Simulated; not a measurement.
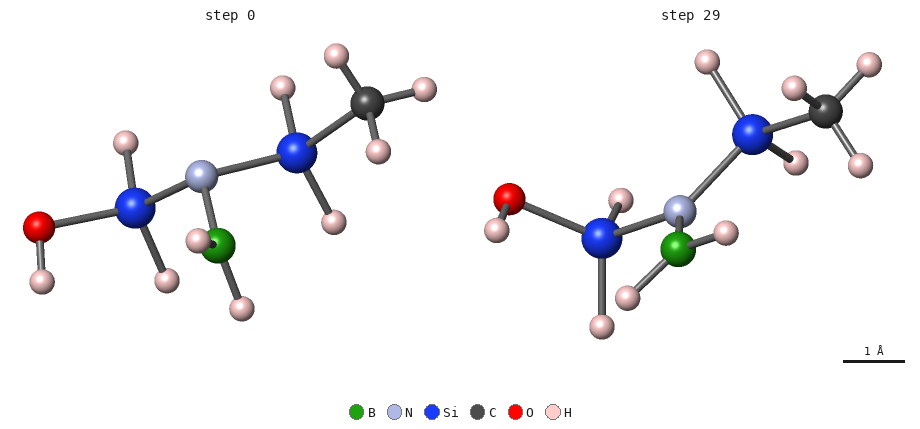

The structure of CH$_{10}$BNOSi$_{2}$ before (left) and after (right) a relaxation, at one scale.

The picture is a ball-and-stick view, seen from a free direction.

The run prepares the start of a later molecular dynamics calculation, from a guessed geometry.

These are results of RKS PBE/STO-3G, not measurements.

Input file:
```yaml
crystal:
  periodic: [false, false, false]
  atoms:
    - { symbol: B, position_ang: [-1.4475, -0.2516, 0.5647] }
    - { symbol: "N", position_ang: [-0.1149, 0.425, 0.482] }
    - { symbol: Si, position_ang: [0.9278, -0.6712, -0.4592] }
    - { symbol: C, position_ang: [1.3672, -2.2129, 0.5384] }
    - { symbol: Si, position_ang: [-0.2476, 1.9528, -0.4587] }
    - { symbol: O, position_ang: [-1.1919, 3.1057, 0.4433] }
    - { symbol: H, position_ang: [-2.0667, -0.4779, -0.4281] }
    - { symbol: H, position_ang: [-1.9427, -0.4176, 1.5982] }
    - { symbol: H, position_ang: [2.2489, 0.0122, -0.6643] }
    - { symbol: H, position_ang: [0.3393, -1.0284, -1.7064] }
    - { symbol: H, position_ang: [1.9757, -2.8789, -0.003] }
    - { symbol: H, position_ang: [0.3592, -2.7539, 0.7387] }
    - { symbol: H, position_ang: [1.7041, -1.9238, 1.4981] }
    - { symbol: H, position_ang: [1.0654, 2.5381, -0.6369] }
    - { symbol: H, position_ang: [-0.8754, 1.6956, -1.747] }
    - { symbol: H, position_ang: [-2.1239, 2.8642, 0.2845] }
basis:
  gaussian: { orbitals: STO-3G }
hamiltonian:
  xc: pbe
relax:
  f_tol: 0.02
  max_steps: 40
scf:
  lower_state_search: "off"
```

Run as
```bash
dft run input.yaml --threads 1 --pin off --max-ram 2048MiB --backend cpu --events-out ev --progress --plain --runs-dir out
```

**Summarise the run.**

Over 27 accepted moves (29 points after the start) the energy falls by 53.8 kcal/mol. Largest force component: 5.1 eV/Å at the start, 0.0085 eV/Å at the end. The line search rejected the trial steps at points 15, 25 of the run, counted from 0. The largest move after the best rigid fit is that of H7, 1.40 Å. By element the largest moves are H 1.40 Å, N 0.73 Å, O 0.62 Å, Si 0.54 Å, C 0.19 Å, B 0.06 Å. Among the contacts that change: B1–N2 1.497 → 1.397 Å, C4–H12 1.161 → 1.102 Å, O6–H16 0.976 → 1.034 Å, C4–H11 1.052 → 1.104 Å. Bond angles that change, for instance: B1–N2–Si3 105.8° → 123.3°, Si3–N2–Si5 106.8° → 118.8°, H11–C4–H13 117.1° → 108.0°.

Limits of the set-up: STO-3G is a minimal basis, so the numbers are rough.

Run time: the PBE/STO-3G relaxation behind this (16 atoms in its input) needed 2 min on one thread of Arm Neoverse V1, with a peak memory of 0.17 GiB. The host was shared, so the time is rough. The program was a development build.
